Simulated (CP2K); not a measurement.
**CH7BSi (BH2(CH2SiH3)): AM1**

What is the energy difference between two shapes of CH7BSi (BH2(CH2SiH3)) at AM1? 

The calculation is run with CP2K 2026.2.

2 further runs of the same task are left out: 1 that didn't finish, 1 set aside as unsound or not needed.

## Step 1: Starting point

CH7BSi: 10 atoms, total charge 0, spin state singlet. As SMILES, `[H]B([H])C[SiH3]`. The shape is that of a GFN2-xTB optimisation.

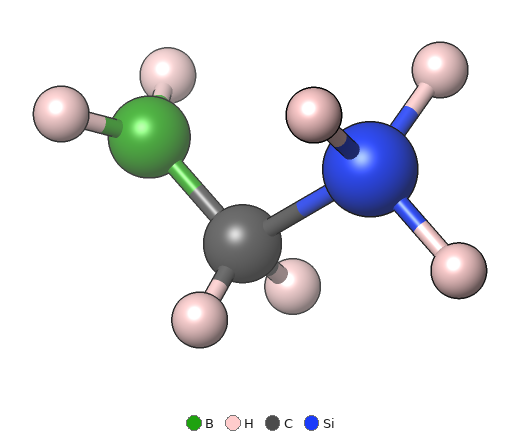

Viewed from a chosen angle; boron green, hydrogen pink, carbon dark grey, silicon blue.

## Step 2: A single-point energy at AM1

The input, gas.inp:

```
&GLOBAL
  PROJECT gas
  RUN_TYPE ENERGY
  PRINT_LEVEL MEDIUM
&END GLOBAL
&FORCE_EVAL
  METHOD QS
  &DFT
    &QS
      METHOD AM1
      EPS_DEFAULT 1.0E-10
      &SE
        &COULOMB
          CUTOFF [angstrom] 50
          RC_RANGE [angstrom] 0
        &END COULOMB
        &EXCHANGE
          CUTOFF [angstrom] 50
          RC_RANGE [angstrom] 0
        &END EXCHANGE
      &END SE
    &END QS
    &POISSON
      PERIODIC NONE
      POISSON_SOLVER ANALYTIC
    &END POISSON
    &SCF
      SCF_GUESS ATOMIC
      EPS_SCF 1.0E-07
      MAX_SCF 80
      &DIAGONALIZATION
        ALGORITHM STANDARD
      &END DIAGONALIZATION
      &MIXING
        METHOD DIRECT_P_MIXING
        ALPHA 0.4
      &END MIXING
    &END SCF
    &PRINT
      &MOMENTS
        PERIODIC F
        REFERENCE COM
        MAX_MOMENT 1
      &END MOMENTS
      &MO ON
        ENERGIES T
        OCCUPATION_NUMBERS T
        NDIGITS 6
        &EACH
          QS_SCF 0
        &END EACH
        ADD_LAST NUMERIC
      &END MO
      &HIRSHFELD OFF
      &END HIRSHFELD
    &END PRINT
  &END DFT
  &SUBSYS
    ! vacuum box
    &CELL
      ABC 19.2 20.2 19.1
      PERIODIC NONE
    &END CELL
    &COORD
      B      0.720560     1.201330    -0.652910
      H      1.885460     1.211550    -0.530950
      H      0.134450     2.214930    -0.618670
      C     -0.037750    -0.134830    -0.799970
      Si    -0.474090    -0.744380     0.964860
      H     -0.982240    -0.056050    -1.337280
      H      0.545330    -0.931140    -1.261650
      H      0.737250    -0.968200     1.757020
      H     -1.332500     0.220650     1.655470
      H     -1.196470    -2.013860     0.824100
    &END COORD
    &TOPOLOGY
      &CENTER_COORDINATES
      &END CENTER_COORDINATES
    &END TOPOLOGY
  &END SUBSYS
&END FORCE_EVAL
```

The run is started by

```sh
$ OMP_NUM_THREADS=1 cp2k.psmp -i gas.inp > gas.out 2>&1
```

The program printed:

```text
CP2K| version string:                                       CP2K version 2026.2
[...]
 GLOBAL| Method name                                                        CP2K
[...]
 GLOBAL| Run type                                                         ENERGY
[...]
                             - Atoms:                                         10
[...]
                             - Spherical basis functions:                     19
[...]
 Number of electrons:                                                         18
[...]
     1 P_Mix/Diag. 0.40E+00    0.0     0.73371766        -9.0691756020 -9.07E+00
[...]
    18 DIIS/Diag.  0.68E-07    0.0     0.00000007       -13.8496079772 -6.39E-14
  *** SCF run converged in    18 steps ***
  Core-core repulsion energy [eV]:                            816.81599990530719
  Core Hamiltonian energy [eV]:                              -531.96526731218444
  Two-electron integral energy [eV]:                        -1323.43546304567326
  Electronic energy [eV]:                                   -1193.68299883502118
  Total energy [eV]:                                         -376.86699892971387
  Atomic reference energy [eV]:                               377.12051921201208
  Heat of formation [kcal/mol]:                                 5.84631705949719
[...]
 SE_DIPOLE| Moment [Debye]          0.32014250       0.55494293      -0.06015370
 SE_DIPOLE| Derivative [a.u.]       0.00000000       0.00000000       0.00000000
 ENERGY| Total FORCE_EVAL ( QS ) energy [hartree]            -13.849607977174294
[...]
```

It took 0.22 s on 1 thread of Arm Neoverse V2, shared host.

## Step 3: The distorted shape at the same level

The input, qs.inp:

```
&GLOBAL
  PROJECT qs
  RUN_TYPE ENERGY
  PRINT_LEVEL MEDIUM
&END GLOBAL

&FORCE_EVAL
  METHOD QS
  &DFT
    CHARGE 0
    MULTIPLICITY 1
    ! Quickstep
    &QS
      METHOD AM1
      EPS_DEFAULT 1.0E-10
      &SE
        &COULOMB
          CUTOFF [angstrom] 50
          RC_RANGE [angstrom] 0
        &END COULOMB
        &EXCHANGE
          CUTOFF [angstrom] 50
          RC_RANGE [angstrom] 0
        &END EXCHANGE
      &END SE
    &END QS
    ! no periodic images
    &POISSON
      PERIODIC NONE
      POISSON_SOLVER ANALYTIC
    &END POISSON
    ! SCF settings
    &SCF
      SCF_GUESS ATOMIC
      EPS_SCF 1.0E-07
      MAX_SCF 80
      &DIAGONALIZATION
        ALGORITHM STANDARD
      &END DIAGONALIZATION
      &MIXING
        METHOD DIRECT_P_MIXING
        ALPHA 0.4
      &END MIXING
    &END SCF
    ! extra output
    &PRINT
      &MOMENTS
        PERIODIC F
        REFERENCE COM
        MAX_MOMENT 1
      &END MOMENTS
      &MO ON
        ENERGIES T
        OCCUPATION_NUMBERS T
        NDIGITS 6
        &EACH
          QS_SCF 0
        &END EACH
        ADD_LAST NUMERIC
      &END MO
      &HIRSHFELD OFF
      &END HIRSHFELD
    &END PRINT
  &END DFT
  &SUBSYS
    ! vacuum box
    &CELL
      ABC [angstrom] 19.2 20.1 19.1
      PERIODIC NONE
    &END CELL
    &COORD
      B      0.716445     1.236820    -0.702326
      H      1.783042     1.269694    -0.507275
      H      0.070450     2.166946    -0.575555
      C     -0.114872    -0.282240    -0.724796
      Si    -0.696430    -0.651262     1.101111
      H     -0.959690    -0.207110    -1.323303
      H      0.623916    -0.966603    -1.374640
      H      0.751545    -0.898694     1.715076
      H     -1.369884     0.114351     1.622245
      H     -1.213862    -1.918984     0.985708
    &END COORD
    &TOPOLOGY
      &CENTER_COORDINATES
      &END CENTER_COORDINATES
    &END TOPOLOGY
  &END SUBSYS
&END FORCE_EVAL
```

The run is started by

```sh
$ OMP_NUM_THREADS=1 cp2k.psmp -i qs.inp > qs.out 2>&1
```

The program printed:

```text
CP2K| version string:                                       CP2K version 2026.2
[...]
 GLOBAL| Method name                                                        CP2K
[...]
 GLOBAL| Run type                                                         ENERGY
[...]
                             - Atoms:                                         10
[...]
                             - Spherical basis functions:                     19
[...]
 Number of electrons:                                                         18
[...]
     1 P_Mix/Diag. 0.40E+00    0.0     0.77699076        -8.9981809829 -9.00E+00
[...]
    20 DIIS/Diag.  0.60E-07    0.0     0.00000009       -13.7451869256  7.11E-15
  *** SCF run converged in    20 steps ***
  Core-core repulsion energy [eV]:                            810.60709091805370
  Core Hamiltonian energy [eV]:                              -527.99132680870139
  Two-electron integral energy [eV]:                        -1313.28264344433251
  Electronic energy [eV]:                                   -1184.63264853086753
  Total energy [eV]:                                         -374.02555761281394
  Atomic reference energy [eV]:                               377.12051921201208
  Heat of formation [kcal/mol]:                                71.37151565095228
[...]
 SE_DIPOLE| Moment [Debye]          0.27888622      -0.38311054      -0.00970659
 SE_DIPOLE| Derivative [a.u.]       0.00000000       0.00000000       0.00000000
 ENERGY| Total FORCE_EVAL ( QS ) energy [hartree]            -13.745186925607108
[...]
```

It took 0.22 s on 1 thread of Arm Neoverse V2, shared host.

## Step 4: Results

At AM1:

```
                              quantity          value
             first shape: total energy   -13.84961 Eh
            first shape: dipole moment         0.64 D
              first shape: HOMO energy      -11.08 eV
        first shape: heat of formation   5.8 kcal/mol
         distorted shape: total energy   -13.74519 Eh
        distorted shape: dipole moment         0.47 D
          distorted shape: HOMO energy      -10.42 eV
    distorted shape: heat of formation  71.4 kcal/mol
energy change with the atoms displaced       2.841 eV
```

With the atoms displaced the energy rises by 2.84 eV (66 kcal/mol). The first shape isn't relaxed at this level, so the change isn't measured from a minimum.
